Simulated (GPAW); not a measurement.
NH: property calculation

System: NH (imidogen), multiplicity 3, SMILES [NH].
Method: vdW-DF2/sz(dzp), UKS, scalar-relativistic datasets (GPAW 26.7.0).

The atoms were displaced at random from an optimised geometry.

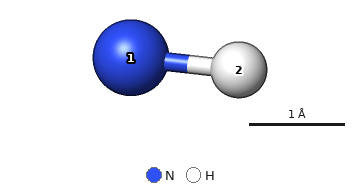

The input geometry (ball-and-stick view, seen at an oblique angle; atoms are numbered from 1 in the order of the input).

### What the run reported

| quantity | value |
| --- | --- |
| outcome | refused by the program |
| hardware | 1 thread of Intel Xeon @ 2.50GHz (Skylake/Cascade Lake), 64 GiB of memory available, shared host |

### Diagnosis

Settings chosen away from the usual ones: nbands set to -5; conv set to {"energy": 1e-06, "eigenstates": 1e-10}. The program refused the input.

### Input (hn.py)
```python
import numpy as np
from ase import Atoms
from ase.units import Bohr, Debye
from gpaw import GPAW
from gpaw.utilities.adjust_cell import adjust_cell

positions_bohr = np.array(
              [[  0.098362,   0.151036,  -0.181251],
               [  0.017506,   0.431407,   2.031374]])
atoms = Atoms(['N', 'H'], positions=positions_bohr * Bohr)
adjust_cell(atoms, 3.0, h=0.22)
atoms.set_initial_magnetic_moments([2.0, 0.0])

calculator = GPAW(mode='lcao',
                  basis='sz(dzp)',
                  convergence={'energy': 1e-06, 'eigenstates': 1e-10},
                  h=0.22,
                  occupations={'name': 'fermi-dirac', 'width': 0.0, 'fixmagmom': True},
                  xc={'name': 'vdW-DF2', 'backend': 'libvdwxc'},
                  nbands=-5,
                  symmetry='off',
                  maxiter=60,
                  txt='-')
atoms.calc = calculator

energy = atoms.get_potential_energy()
print(f'Energy                  {energy:.5f} eV')
forces = atoms.get_forces()
print('Forces (eV/Ang)')
for symbol, f in zip(atoms.symbols, forces):
    print(f'{symbol:2} {f[0]:9.4f} {f[1]:9.4f} {f[2]:9.4f}')
dipole = atoms.get_dipole_moment() / Debye
print(f'Dipole = {np.linalg.norm(dipole):.3f} D')
print('Moments:', atoms.get_magnetic_moments().round(3))
```

Command:
```bash
python hn.py
```

### Output
```
__  _  _
 | _ |_)|_||  |
 |__||  | ||/\| - 26.7.0

units:  Angstrom and eV
cores:  1
OpenMP: False

Versions:
  Python: 3.12.14
  ASE:    3.29.0
  Numpy:  2.5.5
  Scipy:  1.18.1
  Libxc:  7.0.0

        _gpaw.cpython-312-x86_64-linux-gnu.so

Input parameters:
  mode=LCAO(),
  basis={'default': 'sz(dzp)'},
  convergence={'energy': 1e-06, 'eigenstates': 1e-10},
  h=0.22,
  maxiter=60,
  nbands=-5,
  occupations=Occupations(name='fermi-dirac', width=0.0, fixmagmom=True),
  symmetry=Symmetry(point_group=False, time_reversal=False),
  xc=XC(name='vdW-DF2', backend='libvdwxc')
ValueError: Too many bands for LCAO calculation: -5%d bands and only 5 atomic orbitals!
```

Run time: the GPAW run behind this (2 atoms in its input) lasted 0.93 s of wall time on one thread of Intel Xeon Platinum 8259CL (Skylake/Cascade Lake). The machine was shared, so the time is rough.
